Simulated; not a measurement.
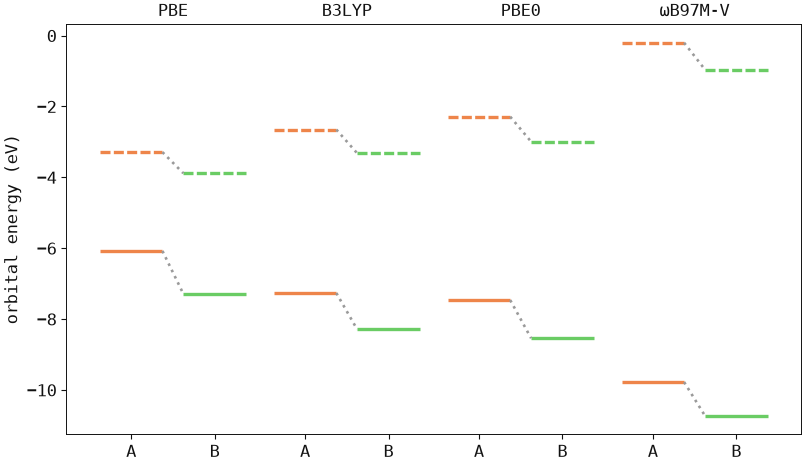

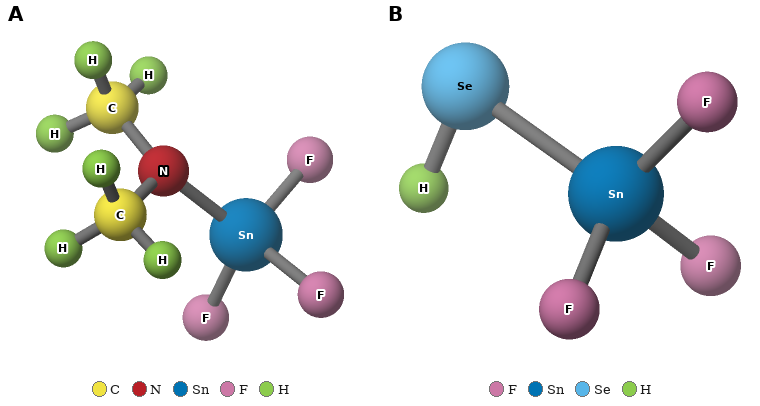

One change: A, C₂H₆F₃NSn (SMILES C[N](C)[Sn]([F])([F])[F]), becomes B, SnHSeF₃ (SMILES [F][Sn]([F])([F])[SeH]). C₂H₆N (bound through N) on Sn is replaced by SeH. HOMO (solid) and LUMO (dashed) computed in def2-TZVPP at PBE0-D4/def2-TZVP geometries, both minima by their frequencies, gas phase.

**What does the change do to HOMO and LUMO?**

PBE: the HOMO falls by 1.21 eV, the LUMO falls by 0.60 eV, and the separation goes from 2.79 to 3.40 eV. B3LYP: the HOMO falls by 1.03 eV, the LUMO falls by 0.67 eV, and the separation goes from 4.61 to 4.97 eV. PBE0: the HOMO falls by 1.08 eV, the LUMO falls by 0.70 eV, and the separation goes from 5.18 to 5.55 eV. ωB97M-V: the HOMO falls by 0.95 eV, the LUMO falls by 0.76 eV, and the separation goes from 9.58 to 9.77 eV.

**Do the functionals agree on the effect?**

They agree on the direction for both levels; the HOMO shift lies between −1.21 and −0.95 eV and the LUMO shift between −0.76 and −0.60 eV, while the separations themselves differ by up to 6.8 eV between functionals.

Caveats: core potentials past krypton; spin-orbit coupling is left out, and with Sn it can shift these values.
